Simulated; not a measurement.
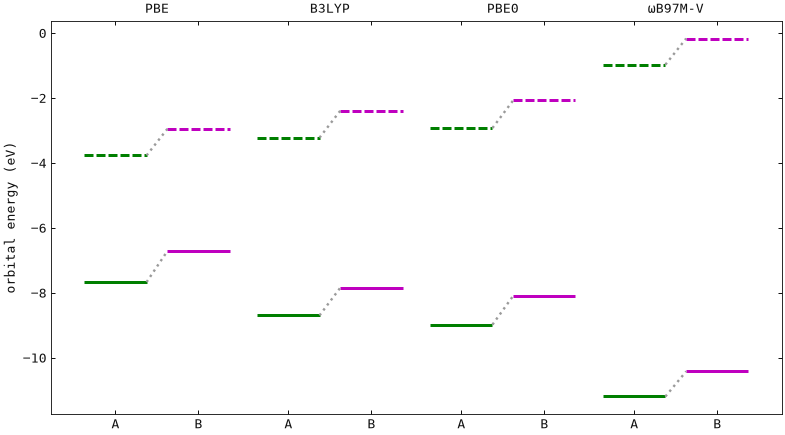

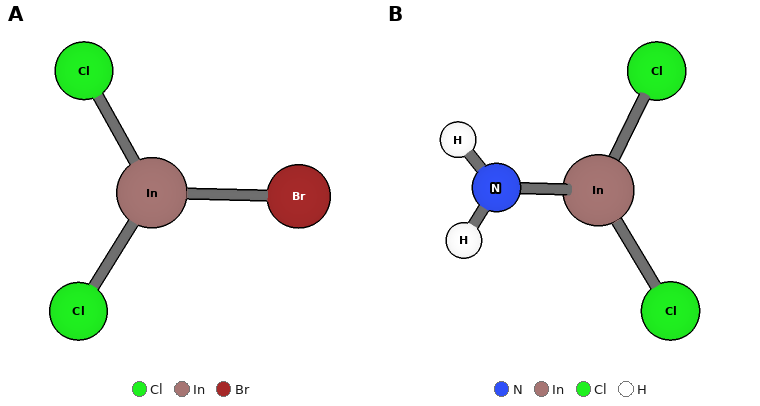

One change: A, InBrCl₂ (SMILES [Cl][In]([Cl])[Br]), becomes B, InNH₂Cl₂ (SMILES [NH2][In]([Cl])[Cl]). Br on In is replaced by NH₂. HOMO (solid) and LUMO (dashed) computed in def2-TZVPP at PBE0-D4/def2-TZVP geometries, both minima by their frequencies, gas phase.

What does the change do to HOMO and LUMO?

Answer. PBE: the HOMO rises by 0.95 eV, the LUMO rises by 0.82 eV, and the separation goes from 3.90 to 3.76 eV. B3LYP: the HOMO rises by 0.85 eV, the LUMO rises by 0.83 eV, and the separation goes from 5.47 to 5.45 eV. PBE0: the HOMO rises by 0.89 eV, the LUMO rises by 0.85 eV, and the separation goes from 6.06 to 6.02 eV. ωB97M-V: the HOMO rises by 0.77 eV, the LUMO rises by 0.80 eV, and the separation goes from 10.22 to 10.25 eV.

Do the functionals agree on the effect?

Answer. They agree on the direction for both levels; the HOMO shift lies between 0.77 and 0.95 eV and the LUMO shift between 0.80 and 0.85 eV, while the separations themselves differ by up to 6.5 eV between functionals.

Known limits of this run: core potentials past krypton; spin-orbit coupling is left out, and with In it can shift these values.
